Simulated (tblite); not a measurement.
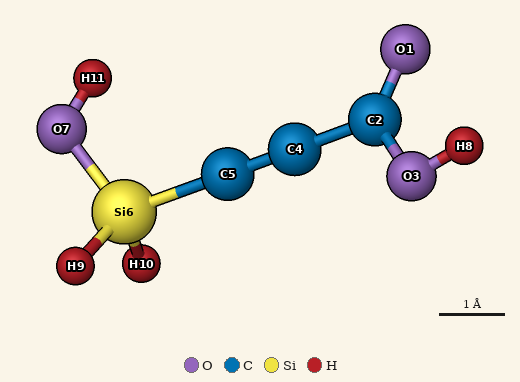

**Figure 1.** The structure as given in the input (ball-and-stick view, seen at a tilt; atoms are numbered from 1 in the order of the input). Bond lengths as drawn: C–C 1.21 to 1.44 Å, C–O 1.21 to 1.33 Å, C–Si 1.86 Å, H–O 0.97 to 0.99 Å, H–Si 1.48 Å and O–Si 1.66 Å.

# Geometry relaxation of C3H4O3Si

The run: geometry relaxation of C3H4O3Si. Method and program: GFN2-xTB geometry optimisation, gas phase (tblite 0.8.0).

**Input**
```
{"job": {"kind": "relax", "xc": "GFN2-xTB", "basis": "xTB"}, "charge": 0, "multiplicity": 1}
O     -2.380200     2.006300     0.211200
C     -1.934000     1.162400    -0.538800
O     -2.471400     0.856600    -1.715400
C     -0.760100     0.392300    -0.224900
C      0.219200    -0.261400     0.055700
Si     1.735600    -1.248100     0.467500
O      2.717500    -0.430700     1.533300
H     -3.241700     1.469400    -1.768500
H      2.526600    -1.550300    -0.750100
H      1.344300    -2.528400     1.106600
H      2.249700     0.134700     2.167200
```

The first line tells a small driver script what to run in tblite; the rest is the geometry in Å.

Machine: 1 CPU thread, shared host.

Run as:
```bash
OMP_NUM_THREADS=1 python <driver script> task.json out
```

**Output**
```
step      E/eV     max force
  0    -608.74302    1.234
  1    -608.79580    1.128
  2    -608.80912    1.900
  3    -608.83098    0.589
  4    -608.83939    0.473
  5    -608.84698    0.236
  6    -608.85598    0.255
  7    -608.86208    0.287
  8    -608.86740    0.184
  9    -608.86930    0.110
 10    -608.87038    0.103
 11    -608.87152    0.116
 12    -608.87285    0.135
 13    -608.87384    0.084
 14    -608.87435    0.067
 15    -608.87467    0.053
 16    -608.87507    0.080
 17    -608.87550    0.076
 18    -608.87580    0.039
 19    -608.87597    0.033
 20    -608.87612    0.046
 21    -608.87635    0.060
 22    -608.87667    0.059
 23    -608.87700    0.046
 24    -608.87722    0.044
 25    -608.87740    0.043
 26    -608.87759    0.048
 27    -608.87778    0.036
 28    -608.87791    0.027
 29    -608.87798    0.022
 30    -608.87804    0.025
 31    -608.87813    0.031
 32    -608.87824    0.028
 33    -608.87835    0.037
 34    -608.87845    0.037
 35    -608.87856    0.030
 36    -608.87868    0.033
 37    -608.87876    0.026
 38    -608.87881    0.020
 39    -608.87884    0.016
 40    -608.87888    0.016
 41    -608.87892    0.017
 42    -608.87895    0.013
 43    -608.87896    0.008
```

**Trajectory as extended XYZ (Å, eV, eV/Å), 10 of the 44 frames kept, from step=0 to step=43**
```
11
Properties=species:S:1:pos:R:3:forces:R:3 step=0 energy=-608.74302
O    -2.3802    2.0063    0.2112    0.0720  -0.3460  -0.4740
C    -1.9340    1.1624   -0.5388    0.3750   0.2380   0.8880
O    -2.4714    0.8566   -1.7154   -0.7070   0.7120   0.1530
C    -0.7601    0.3923   -0.2249    0.2790  -0.3200  -0.0750
C     0.2192   -0.2614    0.0557   -0.2620   0.2520  -0.0510
Si    1.7356   -1.2481    0.4675    0.9810  -0.4140   0.4110
O     2.7175   -0.4307    1.5333   -1.1790   0.0210  -0.3620
H    -3.2417    1.4694   -1.7685    0.2360  -0.4950  -0.4390
H     2.5266   -1.5503   -0.7501   -0.2020   0.3240   0.3770
H     1.3443   -2.5284    1.1066   -0.0960   0.3540  -0.1010
H     2.2497    0.1347    2.1672    0.5010  -0.3260  -0.3270
11
Properties=species:S:1:pos:R:3:forces:R:3 step=5 energy=-608.84698
O    -2.3781    2.0078    0.2146    0.0890   0.0600   0.2050
C    -1.9219    1.1667   -0.5153    0.1470  -0.1180  -0.0090
O    -2.4792    0.8758   -1.6986   -0.0330   0.0530   0.0260
C    -0.7471    0.3733   -0.2323   -0.2030   0.1040  -0.0620
C     0.2338   -0.2676    0.0594    0.0020  -0.0530  -0.0320
Si    1.7510   -1.2745    0.4716   -0.0270   0.0380   0.0650
O     2.6746   -0.4282    1.5067   -0.0600   0.0390  -0.1180
H    -3.2537    1.4558   -1.8032    0.0460  -0.1310  -0.1340
H     2.5234   -1.5238   -0.7315    0.1200   0.1340  -0.0470
H     1.3307   -2.5138    1.1058   -0.1710  -0.1240   0.0890
H     2.2721    0.1314    2.1667    0.0900  -0.0020   0.0180
11
Properties=species:S:1:pos:R:3:forces:R:3 step=10 energy=-608.87038
O    -2.3464    2.0067    0.2513   -0.0540   0.0430  -0.0130
C    -1.9176    1.1724   -0.5027    0.0290  -0.0340  -0.0080
O    -2.4728    0.8804   -1.6875    0.0000  -0.0040  -0.0050
C    -0.7546    0.3668   -0.2403    0.0130  -0.0190   0.0020
C     0.2241   -0.2791    0.0472   -0.0030  -0.1010  -0.0210
Si    1.7357   -1.2891    0.4729   -0.0370   0.0210  -0.0040
O     2.6603   -0.4114    1.4760    0.0420   0.0060  -0.0190
H    -3.2564    1.4308   -1.8429    0.0200   0.0130   0.0390
H     2.5465   -1.4791   -0.7242   -0.0060   0.0260   0.0840
H     1.2856   -2.5263    1.1205   -0.0260   0.0840  -0.0460
H     2.3009    0.1307    2.1738    0.0230  -0.0350  -0.0090
11
Properties=species:S:1:pos:R:3:forces:R:3 step=14 energy=-608.87435
O    -2.3464    2.0083    0.2506   -0.0260   0.0030  -0.0400
C    -1.9163    1.1717   -0.5009   -0.0010  -0.0070  -0.0010
O    -2.4686    0.8777   -1.6864   -0.0160   0.0130   0.0040
C    -0.7565    0.3638   -0.2399   -0.0090  -0.0110   0.0190
C     0.2116   -0.3016    0.0362    0.0000  -0.0010   0.0020
Si    1.7304   -1.2839    0.4756    0.0260  -0.0020  -0.0120
O     2.6686   -0.4068    1.4645   -0.0100   0.0240   0.0030
H    -3.2508    1.4298   -1.8385   -0.0150   0.0230   0.0050
H     2.5534   -1.4646   -0.7062    0.0510  -0.0150  -0.0410
H     1.2670   -2.5132    1.1149   -0.0310  -0.0170   0.0270
H     2.3129    0.1214    2.1739    0.0320  -0.0100   0.0330
11
Properties=species:S:1:pos:R:3:forces:R:3 step=19 energy=-608.87597
O    -2.3530    2.0114    0.2420    0.0120   0.0010   0.0120
C    -1.9190    1.1698   -0.5018   -0.0040  -0.0130  -0.0030
O    -2.4717    0.8780   -1.6879   -0.0110  -0.0030  -0.0040
C    -0.7608    0.3592   -0.2343   -0.0170  -0.0070  -0.0040
C     0.2077   -0.3105    0.0320    0.0110   0.0250  -0.0040
Si    1.7351   -1.2848    0.4726   -0.0230   0.0130  -0.0070
O     2.6698   -0.3995    1.4585   -0.0060  -0.0020  -0.0130
H    -3.2515    1.4364   -1.8342    0.0040   0.0020  -0.0090
H     2.5688   -1.4633   -0.7061   -0.0020  -0.0130   0.0260
H     1.2532   -2.5080    1.1182    0.0230   0.0230  -0.0040
H     2.3269    0.1140    2.1850    0.0130  -0.0260   0.0100
11
Properties=species:S:1:pos:R:3:forces:R:3 step=24 energy=-608.87722
O    -2.3521    2.0126    0.2390   -0.0140   0.0010   0.0000
C    -1.9266    1.1650   -0.5032   -0.0050   0.0160   0.0070
O    -2.4796    0.8762   -1.6898   -0.0130   0.0050   0.0160
C    -0.7735    0.3507   -0.2329    0.0080  -0.0050  -0.0270
C     0.2076   -0.3030    0.0255   -0.0020  -0.0040  -0.0070
Si    1.7316   -1.2781    0.4673    0.0250   0.0090   0.0230
O     2.6698   -0.3922    1.4472    0.0400   0.0170   0.0070
H    -3.2517    1.4444   -1.8366   -0.0130   0.0020  -0.0230
H     2.5821   -1.4703   -0.6954   -0.0130  -0.0040  -0.0110
H     1.2518   -2.4950    1.1213   -0.0080  -0.0160   0.0080
H     2.3461    0.0924    2.2014   -0.0060  -0.0220   0.0070
11
Properties=species:S:1:pos:R:3:forces:R:3 step=29 energy=-608.87798
O    -2.3541    2.0136    0.2389    0.0080  -0.0130  -0.0010
C    -1.9321    1.1647   -0.5037    0.0100  -0.0110  -0.0090
O    -2.4883    0.8761   -1.6888   -0.0030   0.0030  -0.0070
C    -0.7780    0.3468   -0.2385    0.0140   0.0170   0.0040
C     0.2085   -0.2992    0.0211   -0.0010  -0.0050   0.0050
Si    1.7349   -1.2726    0.4698   -0.0090   0.0050  -0.0060
O     2.6795   -0.3848    1.4431   -0.0100  -0.0050   0.0030
H    -3.2553    1.4493   -1.8435   -0.0080  -0.0020   0.0030
H     2.5839   -1.4758   -0.6921   -0.0120   0.0070  -0.0100
H     1.2517   -2.4895    1.1247    0.0010   0.0130   0.0090
H     2.3548    0.0742    2.2130    0.0110  -0.0090   0.0080
11
Properties=species:S:1:pos:R:3:forces:R:3 step=33 energy=-608.87835
O    -2.3527    2.0094    0.2393   -0.0190   0.0020  -0.0110
C    -1.9329    1.1629   -0.5073    0.0130   0.0120   0.0020
O    -2.4933    0.8760   -1.6914    0.0170   0.0040   0.0100
C    -0.7753    0.3506   -0.2419   -0.0090  -0.0170  -0.0320
C     0.2080   -0.2992    0.0203    0.0000   0.0120   0.0030
Si    1.7352   -1.2695    0.4700   -0.0070   0.0080   0.0000
O     2.6819   -0.3824    1.4415   -0.0040   0.0000   0.0050
H    -3.2598    1.4506   -1.8454    0.0050  -0.0120   0.0190
H     2.5797   -1.4754   -0.6943   -0.0030   0.0080  -0.0100
H     1.2512   -2.4819    1.1301   -0.0040  -0.0100   0.0140
H     2.3633    0.0615    2.2228    0.0110  -0.0080   0.0000
11
Properties=species:S:1:pos:R:3:forces:R:3 step=38 energy=-608.87881
O    -2.3557    2.0050    0.2379    0.0020   0.0010  -0.0050
C    -1.9324    1.1637   -0.5125   -0.0050  -0.0070  -0.0030
O    -2.4949    0.8771   -1.6949    0.0020   0.0100  -0.0130
C    -0.7735    0.3520   -0.2544    0.0010   0.0060   0.0190
C     0.2078   -0.2954    0.0198    0.0070   0.0060  -0.0040
Si    1.7341   -1.2655    0.4709   -0.0020  -0.0040   0.0070
O     2.6849   -0.3800    1.4398    0.0110  -0.0080  -0.0140
H    -3.2648    1.4484   -1.8416   -0.0130  -0.0050   0.0000
H     2.5718   -1.4715   -0.6990   -0.0040   0.0060   0.0090
H     1.2501   -2.4733    1.1407    0.0000  -0.0070  -0.0030
H     2.3780    0.0422    2.2372    0.0000   0.0020   0.0060
11
Properties=species:S:1:pos:R:3:forces:R:3 step=43 energy=-608.87896
O    -2.3573    2.0041    0.2360   -0.0060   0.0000   0.0020
C    -1.9329    1.1636   -0.5148    0.0010   0.0080  -0.0020
O    -2.4942    0.8798   -1.6986   -0.0020  -0.0040   0.0020
C    -0.7734    0.3534   -0.2543   -0.0010   0.0030  -0.0010
C     0.2095   -0.2923    0.0191   -0.0040   0.0010   0.0070
Si    1.7332   -1.2652    0.4729    0.0000   0.0010  -0.0010
O     2.6879   -0.3806    1.4387    0.0000  -0.0040   0.0050
H    -3.2693    1.4457   -1.8400    0.0010  -0.0030  -0.0050
H     2.5686   -1.4688   -0.6985    0.0030  -0.0020   0.0010
H     1.2499   -2.4733    1.1432   -0.0010   0.0010  -0.0050
H     2.3835    0.0362    2.2402    0.0080   0.0000  -0.0020
```

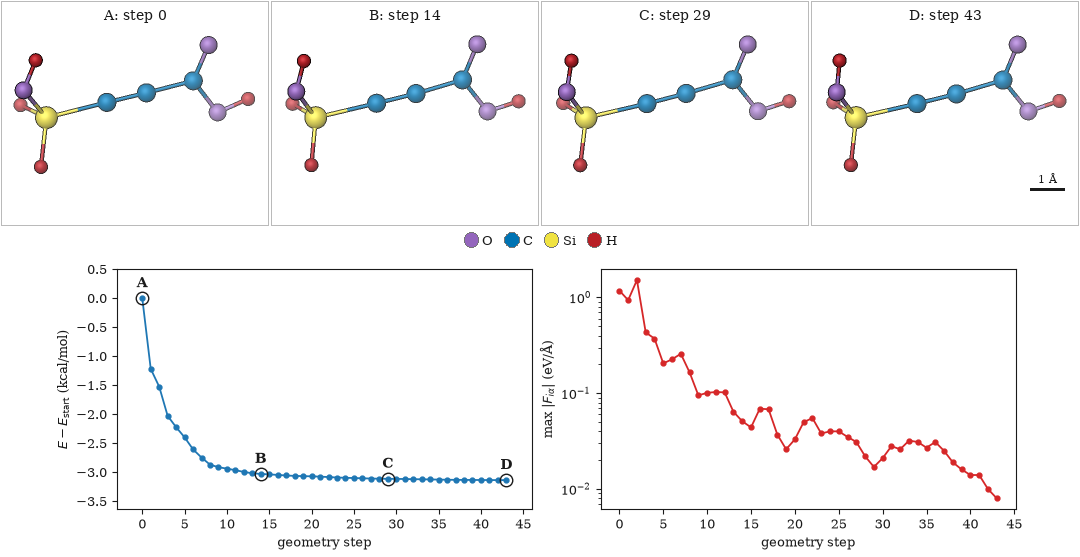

**Figure 2.** Frames of the relaxation (ball-and-stick view, seen at a tilt) above the curves, on which the letters mark them (steps are counted from 0).

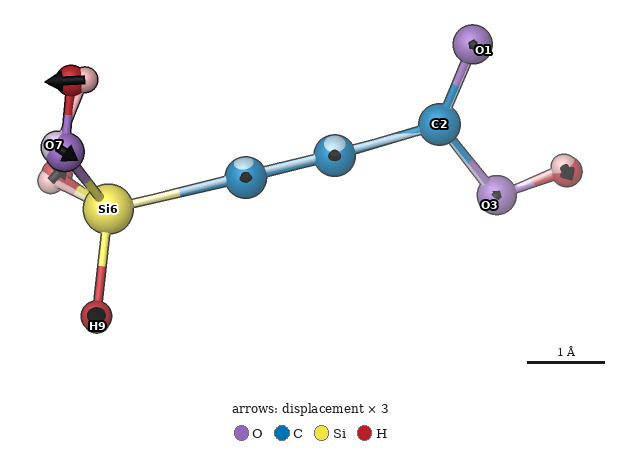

**Figure 3.** Start (faint) and end (solid) with the displacements as black arrows, magnified 3 times (ball-and-stick view, seen at a tilt). The two geometries are laid on each other by the best rigid fit. The largest move after the best rigid fit is that of H11, 0.18 Å. By element the largest moves are H 0.18 Å, O 0.11 Å, C 0.05 Å, Si 0.02 Å. Distances before and after: Si6–O7 1.664 → 1.621 Å, Si6–H9 1.483 → 1.453 Å, Si6–H10 1.483 → 1.464 Å, O7–H11 0.970 → 0.953 Å. Among the angles that change: Si6–O7–H11 114.9° → 123.5°, H9–Si6–H10 108.6° → 116.3°, C2–O3–H8 102.7° → 109.9°. After 43 geometry steps the energy has fallen by 3.13 kcal/mol. Largest force component: 1.2 eV/Å at the start, 0.008 eV/Å at the end. (Atoms are counted from 1 in the order of the input.)

**Summary**

| quantity | value |
| --- | --- |
| outcome | converged |
| total energy | −608.8790 eV |
| peak memory | 0.18 GiB |

Time and hardware: the GFN2-xTB geometry optimisation behind this (11 atoms in its input) took 0.35 s of wall time on one thread of Arm Neoverse N1. The machine was shared with other jobs.
